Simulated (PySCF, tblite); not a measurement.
# C3H4F4Ge: geometry, infrared bands and NMR shifts

What infrared bands and NMR shifts should C3H4F4Ge (`F/[C]([GeH3])=C/C(F)(F)F`) show?

Computed with tblite 0.8.0 and PySCF 2.14.0, with density-fitted response routines of our own, on a single molecule in the gas phase. Atoms are numbered from 0 throughout.

### Step 1. The molecule as given

12 atoms, charge 0, multiplicity 1; geometry from: force field or distance geometry start.

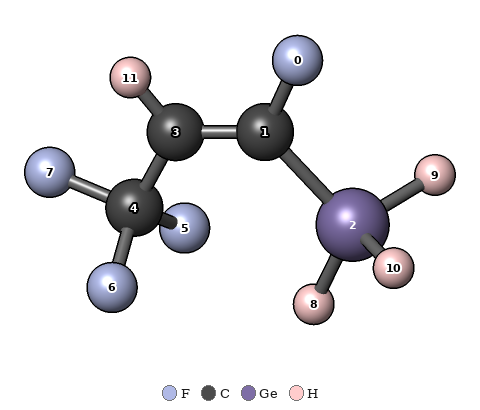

The starting geometry (fluorine light blue, carbon dark grey, germanium purple, hydrogen pink), atoms numbered; sticks join atoms by distance.

### Step 2. Relaxing the molecule with GFN2-xTB

What the job is given:

```
{"job": {"kind": "relax", "xc": "GFN2-xTB", "basis": "xTB"}, "charge": 0, "multiplicity": 1}
F      0.905400     2.232700    -0.500700
C      0.415600     0.985700    -0.230900
Ge     1.683800    -0.403900     0.079100
C     -0.888100     0.841300    -0.189800
C     -1.501800    -0.468400     0.115800
F     -0.964200    -1.509700    -0.603100
F     -1.580200    -0.773100     1.453500
F     -2.817300    -0.363400    -0.316800
H      1.101100    -1.789100     0.383700
H      2.644500    -0.461700    -1.138000
H      2.542100     0.027000     1.284400
H     -1.539700     1.681800    -0.363100
```

Launch:

```console
OMP_NUM_THREADS=1 python probes_run.py task.json out
```

One launch serves the whole session: the jobs run in the order shown.

The program printed:

```text
step      E/eV     max force
  0    -796.70727    2.057
  1    -796.89125    1.064
  2    -796.97842    0.957
  3    -797.00724    0.659
  4    -797.02202    0.349
  5    -797.03023    0.347
  6    -797.04350    0.390
  7    -797.05320    0.395
  8    -797.06174    0.217
  9    -797.06546    0.133
 10    -797.06797    0.150
 11    -797.07061    0.180
 12    -797.07356    0.162
 13    -797.07638    0.176
 14    -797.07900    0.170
 15    -797.08129    0.164
 16    -797.08293    0.117
 17    -797.08393    0.072
 18    -797.08476    0.082
 19    -797.08581    0.110
 20    -797.08697    0.121
 21    -797.08791    0.078
 22    -797.08862    0.070
 23    -797.08943    0.089
 24    -797.09065    0.127
 25    -797.09220    0.135
 26    -797.09358    0.086
 27    -797.09455    0.082
 28    -797.09548    0.085
 29    -797.09704    0.169
 30    -797.09968    0.252
 31    -797.10303    0.267
 32    -797.10602    0.176
 33    -797.10778    0.094
 34    -797.10846    0.077
 35    -797.10892    0.059
 36    -797.10926    0.035
 37    -797.10946    0.034
 38    -797.10961    0.033
 39    -797.10976    0.031
 40    -797.10987    0.029
 41    -797.10994    0.029
 42    -797.11003    0.027
 43    -797.11015    0.037
 44    -797.11029    0.033
 45    -797.11038    0.024
 46    -797.11043    0.021
 47    -797.11049    0.025
 48    -797.11060    0.041
 49    -797.11077    0.051
 50    -797.11095    0.040
 51    -797.11105    0.021
 52    -797.11109    0.018
 53    -797.11113    0.019
 54    -797.11120    0.032
 55    -797.11131    0.042
 56    -797.11146    0.038
 57    -797.11163    0.038
 58    -797.11182    0.041
 59    -797.11208    0.054
 60    -797.11245    0.060
 61    -797.11291    0.058
 62    -797.11346    0.071
 63    -797.11424    0.083
 64    -797.11551    0.108
 65    -797.11781    0.167
 66    -797.12165    0.208
 67    -797.12678    0.246
 68    -797.11126    0.529
 69    -797.13402    0.300
 70    -797.13374    0.131
 71    -797.13986    0.151
 72    -797.14180    0.207
 73    -797.14501    0.178
 74    -797.14898    0.117
 75    -797.15200    0.100
 76    -797.15341    0.089
 77    -797.15415    0.087
 78    -797.15471    0.079
 79    -797.15526    0.045
 80    -797.15557    0.050
 81    -797.15574    0.034
 82    -797.15588    0.026
 83    -797.15599    0.026
 84    -797.15607    0.023
 85    -797.15612    0.021
 86    -797.15617    0.019
 87    -797.15623    0.016
 88    -797.15628    0.012
 89    -797.15630    0.009
```

The steps of the relaxation: (not every step is listed)

| step | energy from step 0 (eV) | largest force (eV/Å) |
| --- | --- | --- |
| 0 | 0.0000 | 2.0574 |
| 1 | -0.1840 | 1.0645 |
| 2 | -0.2712 | 0.9574 |
| 3 | -0.3000 | 0.6589 |
| 4 | -0.3148 | 0.3492 |
| 5 | -0.3230 | 0.3468 |
| 6 | -0.3362 | 0.3895 |
| 7 | -0.3459 | 0.3947 |
| 8 | -0.3545 | 0.2166 |
| 15 | -0.3740 | 0.1640 |
| 22 | -0.3813 | 0.0704 |
| 29 | -0.3898 | 0.1694 |
| 36 | -0.4020 | 0.0350 |
| 43 | -0.4029 | 0.0372 |
| 50 | -0.4037 | 0.0398 |
| 57 | -0.4044 | 0.0380 |
| 64 | -0.4082 | 0.1075 |
| 71 | -0.4326 | 0.1507 |
| 78 | -0.4474 | 0.0792 |
| 84 | -0.4488 | 0.0235 |
| 85 | -0.4488 | 0.0214 |
| 86 | -0.4489 | 0.0193 |
| 87 | -0.4490 | 0.0164 |
| 88 | -0.4490 | 0.0124 |
| 89 | -0.4490 | 0.0086 |

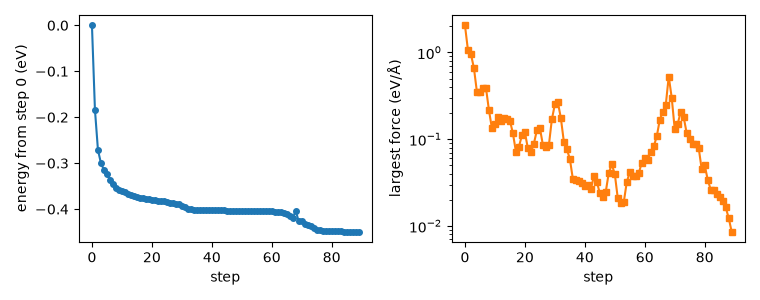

Energy and largest force along the relaxation.

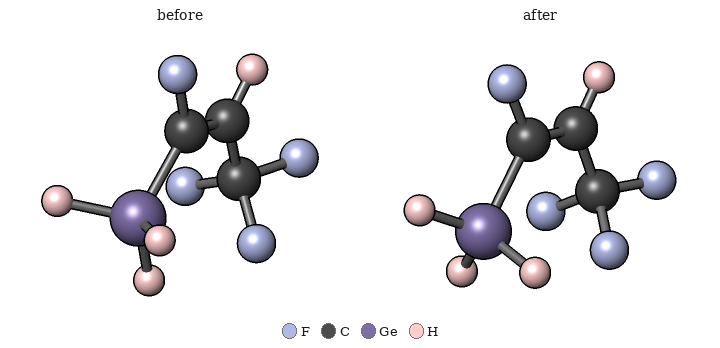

The geometry before (left) and after (right).

Distances of close pairs at the start and the end, largest changes first:

| bond | before (Å) | after (Å) | change (Å) |
| --- | --- | --- | --- |
| Ge2–H9 | 1.552 | 1.487 | -0.065 |
| C1–Ge2 | 1.907 | 1.968 | +0.061 |
| C4–F7 | 1.389 | 1.331 | -0.058 |
| Ge2–H10 | 1.541 | 1.492 | -0.049 |
| Ge2–H8 | 1.533 | 1.485 | -0.049 |
| F0–C1 | 1.367 | 1.341 | -0.026 |
| C4–F6 | 1.374 | 1.348 | -0.026 |
| C4–F5 | 1.375 | 1.355 | -0.020 |

The end geometry stands in the next job.

### Step 3. Harmonic vibrations with GFN2-xTB

What the job is given:

```
{"job": {"kind": "ir", "xc": "GFN2-xTB", "basis": "xTB"}, "charge": 0, "multiplicity": 1}
F      0.939382     2.248604    -0.064992
C      0.388390     1.026466    -0.038331
Ge     1.694527    -0.431194     0.167347
C     -0.927582     0.914071    -0.149474
C     -1.502589    -0.454391    -0.100513
F     -0.780444    -1.330412    -0.840038
F     -1.496479    -0.968780     1.145990
F     -2.757694    -0.519404    -0.539353
H      1.190825    -1.434864     1.138359
H      1.944952    -1.029977    -1.170117
H      2.924677     0.241571     0.676586
H     -1.616766     1.737623    -0.251488
```

The program printed:

```text
mode    cm-1     km/mol
  1      52.4      0.50
  2     119.7      7.71
  3     140.7      4.52
  4     172.0      0.07
  5     229.0      1.69
  6     266.4     14.91
  7     330.7      5.48
  8     373.4      7.71
  9     395.1      6.00
 10     466.5      1.03
 11     524.6      3.51
 12     544.3     29.73
 13     577.1     80.67
 14     595.9     43.81
 15     627.3     72.90
 16     756.7    235.50
 17     795.7     26.19
 18     833.0     71.58
 19     850.0     65.09
 20     855.4     73.43
 21    1001.2    346.72
 22    1063.1    302.10
 23    1116.5    175.08
 24    1183.8      1.04
 25    1256.6    142.03
 26    1673.4     83.29
 27    2050.1     79.50
 28    2123.5    334.35
 29    2146.7    333.60
 30    3097.8      0.92
```

Which atoms move in the most intense modes:

| cm⁻¹ | km/mol | atoms |
| --- | --- | --- |
| 757 | 235.5 | H8 35 %, H9 34 %, H10 27 % |
| 1001 | 346.7 | C4 71 %, F6 14 % |
| 1063 | 302.1 | C4 44 %, F7 19 %, F0 10 % |
| 1116 | 175.1 | C4 37 %, C1 24 %, H11 15 %, F0 11 % |
| 1257 | 142.0 | C4 43 %, C3 24 %, H11 18 % |
| 1673 | 83.3 | C3 49 %, C1 49 % |
| 2124 | 334.4 | H9 47 %, H10 43 % |
| 2147 | 333.6 | H8 70 %, H9 26 % |

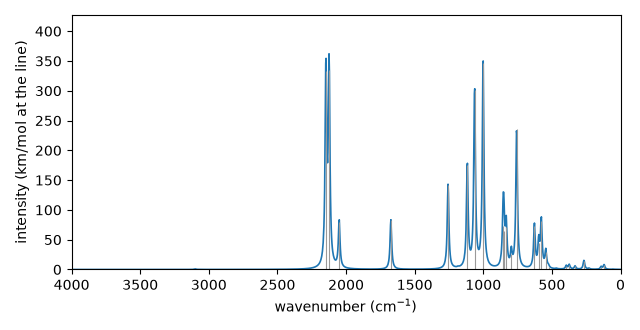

The infrared spectrum from these modes, unscaled. Lines are broadened to a width of 14 cm⁻¹ (Lorentzian).

### Step 4. Shielding tensors: PBE0/pcSseg-1

The job, as its differences from that of step 3:

```diff
@@ -1,2 +1,2 @@
-{"job": {"kind": "ir", "xc": "GFN2-xTB", "basis": "xTB"}, "charge": 0, "multiplicity": 1}
+{"job": {"kind": "nmr", "xc": "PBE0", "basis": "pcSseg-1"}, "charge": 0, "multiplicity": 1}
 F      0.939382     2.248604    -0.064992
```

Level: GIAO PBE0/pcSseg-1 NMR shielding, non-relativistic, gas phase.

The program printed:

```text
coarse grid: 54048 points
cycle   1  E = -2591.8456426639  dE =  5.860e-01  |g| = 1.250e+00  |ddm| = 3.256e+00
cycle   2  E = -2591.6809380355  dE =  1.647e-01  |g| = 1.621e+00  |ddm| = 1.384e+00
cycle   3  E = -2592.0234232804  dE = -3.425e-01  |g| = 1.767e-01  |ddm| = 9.120e-01
cycle   4  E = -2592.0272232567  dE = -3.800e-03  |g| = 7.546e-02  |ddm| = 1.408e-01
cycle   5  E = -2592.0280013723  dE = -7.781e-04  |g| = 1.776e-02  |ddm| = 6.001e-02
cycle   6  E = -2592.0280643607  dE = -6.299e-05  |g| = 5.017e-03  |ddm| = 1.715e-02
cycle   7  E = -2592.0280691771  dE = -4.816e-06  |g| = 1.321e-03  |ddm| = 4.308e-03
final grid: 114568 points
cycle   8  E = -2592.0279226092  dE =  4.609e-07  |g| = 2.038e-03  |ddm| = 2.703e-03
cycle   9  E = -2592.0279208745  dE =  1.735e-06  |g| = 3.418e-03  |ddm| = 3.511e-03
cycle  10  E = -2592.0279234794  dE = -2.605e-06  |g| = 2.272e-04  |ddm| = 2.357e-03
cycle  11  E = -2592.0279234891  dE = -9.671e-09  |g| = 3.243e-05  |ddm| = 1.901e-04
cycle  12  E = -2592.0279234893  dE = -1.796e-10  |g| = 6.425e-06  |ddm| = 2.846e-05
converged SCF energy = -2592.0279234893

GIAO shielding tensors (ppm)
atom      isotropic    diamagn.    paramagn.     s11        s22        s33       span
  0 F      244.066     475.660    -231.594    106.516    221.765    403.918    297.402
  1 C       -5.548     254.633    -260.181   -117.166     31.694     68.828    185.994
  2 Ge    1571.534    2755.600   -1184.067   1505.167   1565.947   1643.487    138.320
  3 C       65.255     257.420    -192.165    -42.217    104.471    133.512    175.730
  4 C       52.783     241.965    -189.182     46.285     54.173     57.889     11.604
  5 F      230.419     478.340    -247.922    151.149    221.848    318.258    167.109
  6 F      231.791     475.857    -244.065    157.250    212.040    326.084    168.833
  7 F      253.516     470.492    -216.976    180.933    243.300    336.315    155.382
  8 H       27.268      28.984      -1.717     19.760     24.567     37.477     17.717
  9 H       27.504      28.727      -1.223     20.734     23.300     38.478     17.744
 10 H       27.974      28.339      -0.365     21.076     22.979     39.867     18.790
 11 H       25.331      29.863      -4.531     23.388     24.009     28.596      5.208
```

Wall time 50 s (1 thread of Arm Neoverse N1, shared host); peak memory 0.86 GiB.

The references, computed at this level on geometries of the same kind, shield at (ppm): ¹H TMS 31.72, ¹³C TMS 186.9, ¹⁹F CFCl3 170.9, ⁷³Ge GeMe4 1331. Their shielding less the atom's gives the shift. The references are single molecules in the gas phase, so shifts against H2O, NH3, PH3, H3PO4 or CFCl3 are not on the usual liquid scales and can be off by tens of ppm. Atoms listed in one row are averaged.

| atoms | environment | σ (ppm) | δ (ppm) |
| --- | --- | --- | --- |
| C1 | fully substituted alkene carbon | -5.5 | 192.5 |
| C4 | CF3 carbon | 52.8 | 134.1 |
| C3 | alkene CH | 65.3 | 121.7 |
| H11 | hydrogen on an alkene CH | 25.33 | 6.39 |
| H8, H9, H10 | hydrogen on a germanium bonded to C | 27.58 | 4.13 |
| F5, F6, F7 | fluorine of a CF3 group | 238.6 | -67.6 |
| F0 | vinylic fluorine | 244.1 | -73.1 |
| Ge2 | germanium bonded to C, 3 H | 1572 | -241 |

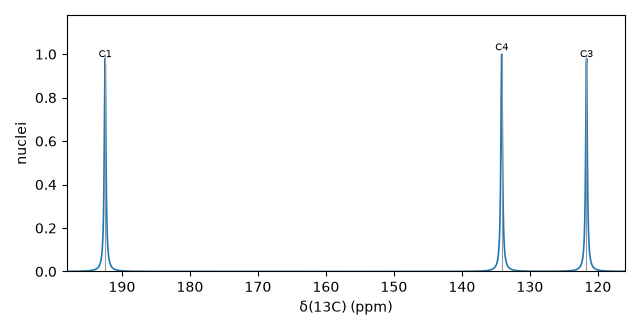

¹³C lines at the computed shifts, without couplings. Lines are broadened to a width of 0.28 ppm (Lorentzian).

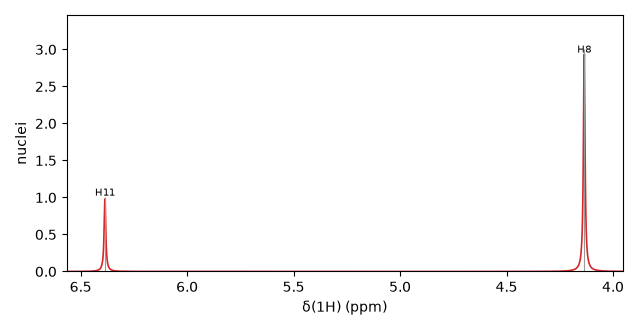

¹H lines at the computed shifts, without couplings. Lines are broadened to a width of 0.01 ppm (Lorentzian).

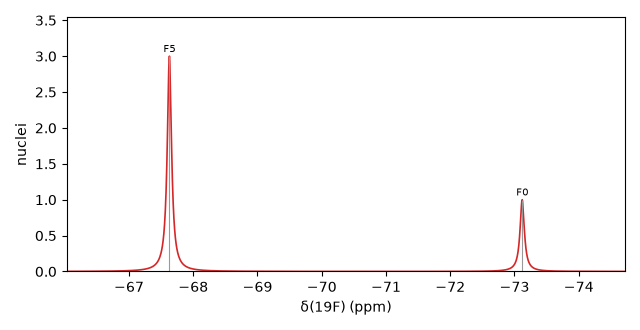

¹⁹F lines at the computed shifts, without couplings. Lines are broadened to a width of 0.08 ppm (Lorentzian).

The run also stored atomic charges by several schemes (e):

| atoms | Mulliken | IAO | Hirshfeld | ESP fit |
| --- | --- | --- | --- | --- |
| F0 | -0.26 | -0.25 | -0.07 | -0.14 |
| C1 | 0.04 | 0.10 | 0.02 | 0.17 |
| Ge2 | 0.30 | 0.49 | 0.29 | 0.25 |
| C3 | -0.24 | -0.27 | -0.12 | -0.44 |
| C4 | 0.79 | 0.80 | 0.26 | 0.60 |
| F5, F6, F7 | -0.27 | -0.28 | -0.09 | -0.19 |

IAO charges:

| atom | value (e) |
| --- | --- |
| F0 | -0.25 |
| C1 | 0.10 |
| Ge2 | 0.49 |
| C3 | -0.27 |
| C4 | 0.80 |
| F5 | -0.28 |
| F6 | -0.29 |
| F7 | -0.27 |
| H8 | -0.07 |
| H9 | -0.07 |
| H10 | -0.08 |
| H11 | 0.19 |

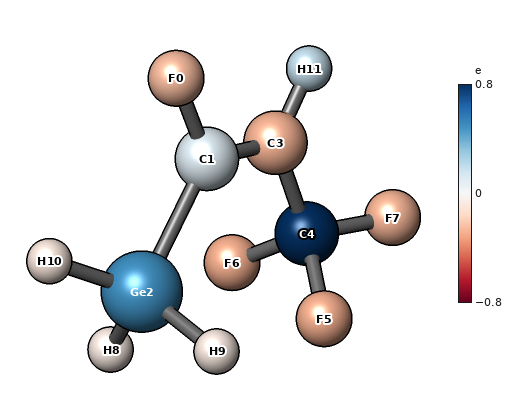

IAO charges, as colours on the atoms.

Mayer bond orders: F0–C1 0.90, C1–Ge2 0.80, C1–C3 1.75, C3–C4 1.04, C4–F5 0.95, C4–F6 0.98, C4–F7 1.01.

### Step 5. Summary of results

| quantity | value |
| --- | --- |
| strongest single infrared mode (GFN2-xTB) | 1001 cm⁻¹, 347 km/mol |
| zero-point energy (GFN2-xTB) | 37.5 kcal/mol |
| ¹³C shifts against TMS (PBE0/pcSseg-1) | 192.5, 134.1, 121.7 ppm |
| ¹H shifts against TMS (PBE0/pcSseg-1, means over atoms taken as alike) | 6.39, 4.13 ppm |
| ¹⁹F shifts against CFCl3 (PBE0/pcSseg-1, means over atoms taken as alike) | -67.6, -73.1 ppm |
| ⁷³Ge shifts against GeMe4 (PBE0/pcSseg-1) | -241 ppm |

The optimisation took 89 steps and gained 0.449 eV; among the close pairs (by a distance rule), Ge2–H9 changed most, from 1.552 to 1.487 Å. All 30 modes are real, so the xTB geometry is a minimum. The strongest single mode, at 1001 cm⁻¹, moves mainly C4. GFN2-xTB is a fitted tight-binding method: band positions and strengths are rough. Its intensities can rank the bands wrongly. H11 (hydrogen on an alkene CH) lies farthest downfield among hydrogen, at 6.39 ppm; attached to an sp2 carbon and in the plane of the double bond. At PBE0/pcSseg-1: Shielding is most anisotropic at F0 (span 297 ppm, paramagnetic term -232 ppm). Spin-orbit coupling is left out, which matters for shieldings and couplings at and beside the heavy atoms.
